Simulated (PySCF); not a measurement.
## C4H7NO: spin–spin coupling calculation

The run: spin–spin coupling calculation of C4H7NO. Method and program: B3LYP/6-31G* H:pcJ-1 N:pcJ-1 indirect spin-spin coupling, non-relativistic, gas phase (PySCF 2.14.0).

The geometry comes from this level: GFN2-xTB, coordinate held.

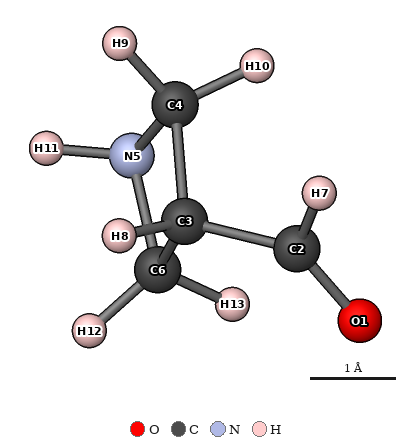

*The structure (ball-and-stick view, seen at a tilt; atoms are numbered from 1 in the order of the input).*

## The input
```
{"job": {"kind": "j", "xc": "B3LYP", "basis": {"default": "6-31G*", "H": "pcJ-1", "N": "pcJ-1"}, "nuclei": ["H", "N"], "every": 2, "pop": false}, "charge": 0, "multiplicity": 1}
O     -2.042898    -1.479311     0.401332
C     -1.721478    -0.327568     0.327568
C     -0.474943     0.190341    -0.316781
C      0.547683     0.841577     0.635872
N      1.639551    -0.029160     0.126917
C      0.631891    -0.818846    -0.636648
H     -2.344458     0.475488     0.773695
H     -0.750903     0.840535    -1.150444
H      0.712846     1.913776     0.526741
H      0.351300     0.617233     1.686663
H      2.131236     0.527200    -0.569220
H      0.866169    -0.983265    -1.687700
H      0.459646    -1.782328    -0.152377
```

The first line tells a small driver script what to run in PySCF; the rest is the geometry in Å.

Machine: 1 CPU thread, shared host.

Run as:
```bash
OMP_NUM_THREADS=1 python <driver script> task.json out
```

## What the program printed
```
coarse grid: 10832 points
cycle   1  E = -286.4502731341  dE =  8.899e-01  |g| = 8.238e-01  |ddm| = 3.155e+00
cycle   2  E = -285.9204900161  dE =  5.298e-01  |g| = 1.802e+00  |ddm| = 2.467e+00
cycle   3  E = -286.5870487679  dE = -6.666e-01  |g| = 1.594e-01  |ddm| = 1.905e+00
cycle   4  E = -286.5915483296  dE = -4.500e-03  |g| = 9.182e-02  |ddm| = 2.381e-01
cycle   5  E = -286.5933309858  dE = -1.783e-03  |g| = 1.743e-02  |ddm| = 8.433e-02
cycle   6  E = -286.5933863419  dE = -5.536e-05  |g| = 6.898e-03  |ddm| = 1.689e-02
cycle   7  E = -286.5933960062  dE = -9.664e-06  |g| = 1.528e-03  |ddm| = 6.110e-03
final grid: 104640 points
cycle   8  E = -286.5589977807  dE = -2.949e-05  |g| = 8.328e-03  |ddm| = 2.075e-02
cycle   9  E = -286.5589688097  dE =  2.897e-05  |g| = 1.440e-02  |ddm| = 1.855e-02
cycle  10  E = -286.5590127543  dE = -4.394e-05  |g| = 2.569e-03  |ddm| = 1.250e-02
cycle  11  E = -286.5590140884  dE = -1.334e-06  |g| = 2.915e-04  |ddm| = 2.114e-03
cycle  12  E = -286.5590141044  dE = -1.601e-08  |g| = 8.883e-05  |ddm| = 2.712e-04
cycle  13  E = -286.5590141062  dE = -1.779e-09  |g| = 2.461e-05  |ddm| = 9.676e-05
cycle  14  E = -286.5590141063  dE = -1.158e-10  |g| = 8.165e-06  |ddm| = 2.358e-05
```

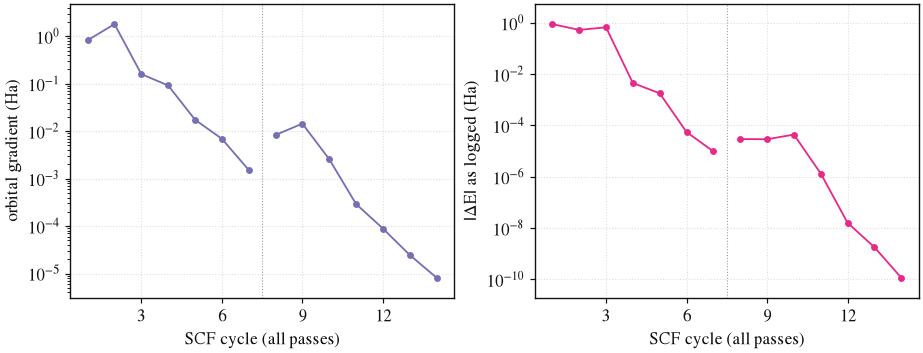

*Convergence of the self-consistent field: orbital gradient and size of the energy change against the SCF cycle. The dotted line marks the change from a coarse to the final integration grid.*

The first 7 cycles use a coarse grid, the final grid takes over at cycle 8, and the field converges after 14 cycles in all.

```
converged SCF energy = -286.5590141063

Indirect spin-spin couplings (Hz)
  i      j    bonds     total        FC       PSO       DSO        SD
  4 N    7 H    3      0.259     0.115    -0.062     0.145     0.061
  4 N    8 H    2     -0.198     0.035    -0.318     0.119    -0.034
  4 N    9 H    2     -5.828    -5.630    -0.262     0.054     0.010
  4 N   10 H    1    -55.888   -52.680    -2.741    -0.326    -0.141
  4 N   11 H    2     -0.184     0.058    -0.328     0.116    -0.031
  4 N   12 H    2     -6.428    -6.246    -0.244     0.050     0.013
  6 H    7 H    3      0.266     0.292     0.338    -0.364         -
  6 H    8 H    4     -0.188    -0.111     0.191    -0.268         -
  6 H   10 H    5     -0.260     0.059     1.182    -1.500         -
  6 H   11 H    4     -0.371     0.170     1.195    -1.736         -
  6 H   12 H    4     -1.130    -0.541     1.033    -1.622         -
  7 H    8 H    3     12.161    12.036    -0.024     0.150         -
  7 H    9 H    3      9.332    10.102     1.664    -2.434         -
  7 H   10 H    4     -0.579    -0.398     0.086    -0.266         -
  7 H   11 H    3      9.198     9.124    -0.004     0.078         -
  7 H   12 H    3      8.303     9.094     1.653    -2.445         -
  8 H    9 H    2    -11.127   -10.586     1.721    -2.262         -
  8 H   10 H    3     11.166    11.016    -0.169     0.319         -
  8 H   11 H    4      1.162     1.664     1.199    -1.701         -
  8 H   12 H    4     -1.480    -0.736     1.693    -2.437         -
  9 H   10 H    3     10.727    11.221     2.702    -3.196         -
  9 H   11 H    4     -1.448    -0.702     1.713    -2.459         -
  9 H   12 H    4     -0.929    -0.789     0.202    -0.342         -
 10 H   11 H    3     11.252    11.079    -0.171     0.344         -
 10 H   12 H    3     11.286    11.759     2.680    -3.154         -
 11 H   12 H    2    -12.068   -11.553     1.667    -2.182         -
```

## Key numbers

```csv
quantity,value
outcome,converged
total energy,−286.559014 hartree
HOMO,−6.38 eV
LUMO,−0.74 eV
dipole moment,3.39 D
wall time,27 s
peak memory,0.75 GiB
```

Hardware used: one thread of Arm Neoverse N1. The machine was shared with other jobs.
